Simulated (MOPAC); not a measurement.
# AlClF₂ (charge +1): single-point calculation

The run: single-point calculation of AlClF₂, charge +1, multiplicity 2. Method and program: PM6-D3H4, unrestricted, dispersion D3H4 (MOPAC 23.2.5).

The geometry was optimised with PM6-D3H4.

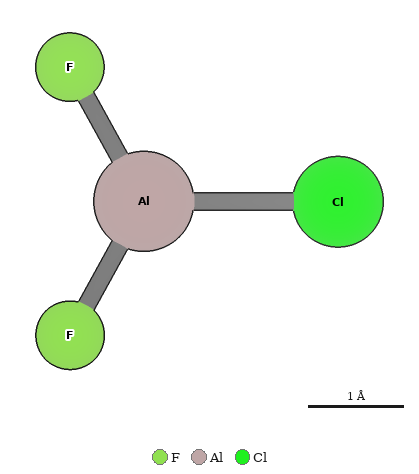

**Figure 1.** The input geometry (ball-and-stick view, seen on its broad side). Sticks mark near contacts.

**Input (run.mop)**
```
PM6-D3H4 CHARGE=1 UHF 1SCF DISP AUX(PRECISION=6) T=10M THREADS=1
job AlClF2

F      0.974919 +1     0.736961 +1     1.151156 +1
Al     0.082282 +1    -0.059933 +1     0.068462 +1
F      0.257792 +1    -1.643435 +1    -0.188493 +1
Cl    -1.322869 +1     0.973669 +1    -1.017234 +1
```

Run on 1 thread of Arm Neoverse V1, 24 GiB of memory available, shared host.

Command:
```bash
mopac run.mop
```

**What the program printed**
```
MOPAC v23.2.5
PM6-D3H4 CALCULATION RESULTS

 *  PM6-D3H4   - CORRECT DISPERSION AND HYDROGEN BOND TERMS USING THE D3H4 METHOD
 *  UHF        - UNRESTRICTED HARTREE-FOCK CALCULATION
 *
 *
 *
 *                 CHARGE ON SYSTEM = +1
 *
 *
 *
 *  1SCF       - DO 1 SCF AND THEN STOP
 *  THREADS=1  - MULTI-THREADING NOT USED
 *  AUX        - OUTPUT AUXILIARY INFORMATION
 *  DISP       - PRINT DISPERSION AND HYDROGEN BOND ENERGIES
PM6-D3H4 CHARGE=1 UHF 1SCF DISP AUX(PRECISION=6) T=10M THREADS=1
 job AlClF2

   ATOM   CHEMICAL          X               Y               Z
  NUMBER   SYMBOL      (ANGSTROMS)     (ANGSTROMS)     (ANGSTROMS)

     1       F          0.97491900  *   0.73696100  *   1.15115600  *
     2      Al          0.08228200  *  -0.05993300  *   0.06846200  *
     3       F          0.25779200  *  -1.64343500  *  -0.18849300  *
     4      Cl         -1.32286900  *   0.97366900  *  -1.01723400  *

          CARTESIAN COORDINATES

    NO.       ATOM           X           Y           Z

     1         F          0.9749      0.7370      1.1512
     2        Al          0.0823     -0.0599      0.0685
     3         F          0.2578     -1.6434     -0.1885
     4        Cl         -1.3229      0.9737     -1.0172

           Empirical Formula: F2 Al Cl  =     4 atoms

      MOLECULAR POINT GROUP   :   C2v

          UHF CALCULATION, NO. OF ALPHA ELECTRONS =   12
                           NO. OF BETA  ELECTRONS =   11

 -------------------------------------------------------------------------------
 PM6-D3H4 CHARGE=1 UHF 1SCF DISP AUX(PRECISION=6) T=10M THREADS=1
 job AlClF2

     1SCF WAS SPECIFIED, SO BFGS WAS NOT USED
     SCF FIELD WAS ACHIEVED

                              PM6-D3H4 CALCULATION

          FINAL HEAT OF FORMATION =         24.54924 KCAL/MOL =     102.71403 KJ/MOL

          TOTAL ENERGY            =     -28654.08814 KCAL/MOL = ELECTRONIC ENERGY + CORE-CORE REPULSION
          ENERGY OF ATOMS         =      28678.76610 KCAL/MOL
                              SUM =         24.67796 KCAL/MOL
          DISPERSION ENERGY       =         -0.12872 KCAL/MOL
                              SUM =         24.54924 KCAL/MOL = FINAL HEAT OF FORMATION

          TOTAL ENERGY            =      -1242.55887 EV
          ELECTRONIC ENERGY       =      -2282.75519 EV
          CORE-CORE REPULSION     =       1040.19632 EV
          COSMO AREA              =        104.61 SQUARE ANGSTROMS
          COSMO VOLUME            =         90.83 CUBIC ANGSTROMS

          IONIZATION POTENTIAL    =         18.902391 EV
          ALPHA SOMO LUMO (EV)    =        -19.578 -5.159
          BETA  SOMO LUMO (EV)    =        -18.902-11.406
          NO. OF ALPHA ELECTRONS  =         12
          NO. OF BETA  ELECTRONS  =         11
          MOLECULAR WEIGHT        =        100.4313         POINT GROUP:  C2v

          MOLECULAR DIMENSIONS (Angstroms)

            Atom       Atom       Distance
           Cl     4    F     1     3.16824
            F     3    F     1     2.52781
           Al     2    F     1     0.00017

          SCF CALCULATIONS        =          1

          WALL-CLOCK TIME         =      0.008 SECONDS
          COMPUTATION TIME        =      0.012 SECONDS

   ATOM   CHEMICAL          X               Y               Z
  NUMBER   SYMBOL      (ANGSTROMS)     (ANGSTROMS)     (ANGSTROMS)

     1       F          0.97491900  *   0.73696100  *   1.15115600  *
     2      Al          0.08228200  *  -0.05993300  *   0.06846200  *
     3       F          0.25779200  *  -1.64343500  *  -0.18849300  *
     4      Cl         -1.32286900  *   0.97366900  *  -1.01723400  *

                             CARTESIAN COORDINATES

   1    F        0.974919000     0.736961000     1.151156000
   2   Al        0.082282000    -0.059933000     0.068462000
   3    F        0.257792000    -1.643435000    -0.188493000
   4   Cl       -1.322869000     0.973669000    -1.017234000

           Empirical Formula: F2 Al Cl  =     4 atoms

      MOLECULAR POINT GROUP   :   C2v

          ALPHA EIGENVALUES
 -45.40604 -44.79836 -34.48075 -22.80486 -21.34523 -21.18582 -20.49222 -20.18012
 -19.97807 -19.80805 -19.59681 -19.57782  -5.15853  -4.08044  -1.85125  -0.91916
  69.13523  69.67525  70.31190  70.51025  71.71307  79.57279  80.94459  81.40542
  81.52986  82.58615

           BETA EIGENVALUES
 -45.37115 -44.76500 -29.76482 -22.24176 -21.15470 -20.49992 -20.43773 -20.20633
 -19.64015 -19.55845 -18.90239 -11.40635  -5.00924  -4.07886  -1.81279  -0.85553
  69.80718  70.21476  71.58125  71.61032  72.03147  79.46289  80.99601  81.34942
  81.54371  82.72219

              NET ATOMIC CHARGES AND DIPOLE CONTRIBUTIONS

  ATOM NO.   TYPE          CHARGE      No. of ELECS.   s-Pop       p-Pop       d-Pop
    1          F          -0.317886        7.3179     1.96424     5.35365
    2         Al           1.112756        1.8872     0.74043     1.07510     0.07171
    3          F          -0.317963        7.3180     1.96424     5.35372
    4         Cl           0.523092        6.4769     1.98565     4.48657     0.00468
 DIPOLE           X         Y         Z       TOTAL
 POINT-CHG.    -3.749     2.761    -2.898     5.484
 HYBRID        -0.158     0.116    -0.122     0.231
 SUM           -3.907     2.877    -3.020     5.715

          ATOMIC ORBITAL ELECTRON POPULATIONS

     Atom    s        px        py        pz      x^2-y^2     xz        z^2       yz        xy
    1  F   1.96424   1.78550   1.85172   1.71644
    2 Al   0.74043   0.30164   0.46971   0.30375   0.01655   0.01129   0.01172   0.01666   0.01549
    3  F   1.96424   1.94227   1.46859   1.94285
    4 Cl   1.98565   1.69259   1.17305   1.62093   0.00053   0.00160   0.00037   0.00081   0.00138

                    (SZ)    =    0.500000
                    (S**2)  =    0.751356

          ATOMIC ORBITAL SPIN POPULATIONS

    Atom   Total    s     px     py     pz   x^2-y^2  xz     z^2    yz     xy
         Atomic
    1  F  0.0130 -0.000  0.007 -0.001  0.007
    2 Al -0.0271 -0.009 -0.008 -0.006 -0.006  0.001  0.001  0.001 -0.000  0.000
    3  F  0.0130 -0.000  0.003  0.010  0.000
    4 Cl  1.0011  0.002  0.076  0.696  0.227  0.000 -0.000  0.000 -0.000 -0.000

 *                    *
 * JOB ENDED NORMALLY *
 *                    *

 TOTAL JOB TIME:             0.02 SECONDS

 == MOPAC DONE ==
```

**Results in brief**

| quantity | value |
| --- | --- |
| outcome | converged |
| total energy | −45.663196 hartree |
| dispersion energy | −0.000205 hartree |
| heat of formation | 24.55 kcal/mol |
| basis functions | 26 |
| ⟨S²⟩ | 0.751 |
| peak memory | 0.083 GiB |

MOPAC's energies along a path are heats of formation.
